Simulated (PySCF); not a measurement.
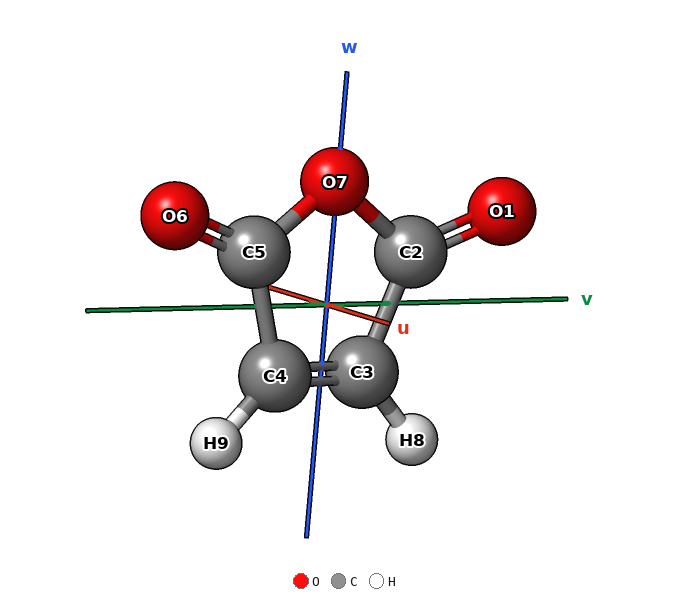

The lines u, v and w are the principal axes of the static dipole polarisability. Geometry: a frame of a GFN2-xTB molecular-dynamics simulation, not a minimum. Level of theory: PBE0/def2-SVPD (PySCF 2.14.0).

Along which axis is the molecule most polarisable, and along which least?

Answer. Most along v (nearly parallel to the C3–C4 bond), least along u.

Give the three principal values.

Answer. u 32.5, v 80.1, w 49.5 bohr³; mean 54.1, anisotropy 41.7 bohr³.

Time and hardware: the TDDFT PBE0/def2-SVPD run behind this (9 atoms in its input) needed 12 s of wall time on one thread of Intel Xeon Platinum 8488C, with a peak memory of 0.72 GiB. The host was shared with other jobs.
